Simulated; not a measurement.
```xyz
13

Al   -0.2495   -1.3155    0.6965
C    -1.7707   -0.0728    0.5382
H    -0.2687   -2.6664   -0.1743
H     0.5413   -1.3417    2.0864
Si    1.3404    1.2525   -0.7153
O     1.0963   -0.4068   -0.5016
H     0.3352    1.7855   -1.6607
H     1.1985    1.8326    0.6324
H     2.7064    1.4237   -1.2625
H    -2.6249   -0.4527    1.1102
H    -1.5575    0.9236    0.9413
H    -2.1159    0.0504   -0.4936
H     1.3692   -1.0124   -1.1970
```

The reactant side of a reaction path; geometry: PBE0-D4/def2-TZVP.

Level of theory: RKS PBE0-D4/def2-TZVPP.

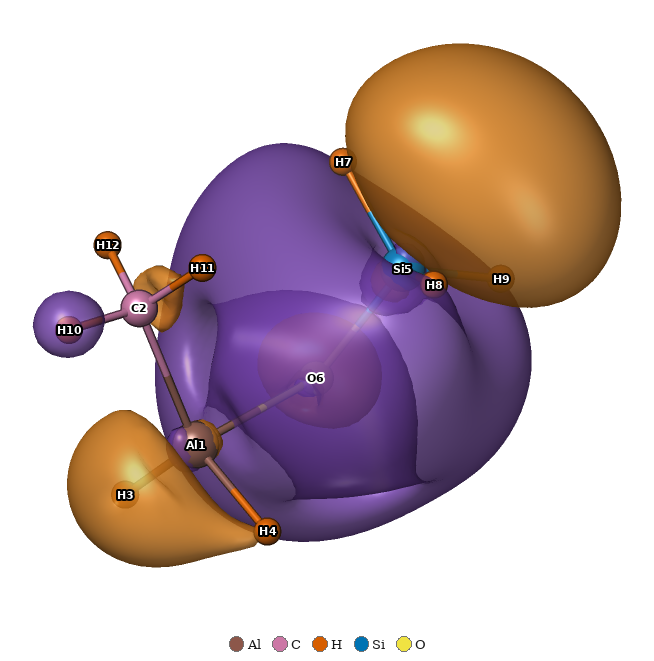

CH9AlOSi. One frontier orbital at ±0.06 Å⁻³ᐟ² (orange and purple are the two phases), seen at a tilt.

Which orbital is it: HOMO or LUMO?

The LUMO, at −1.01 eV. By Hirshfeld shares it lies mainly on Si5 (about 45 %), H13 (about 15 %), O6 (about 10 %) and Al1 (about 10 %).

Timing: the PBE0-D4/def2-TZVPP run behind this (13 atoms in its input) took 8 s on 4 threads of Intel Xeon at 2.5 GHz. The command was `dft run in.yaml --threads 4 --pin off --events-out ev --progress --plain --max-ram 9574MiB`. The host was shared with other jobs. The program was a development build.
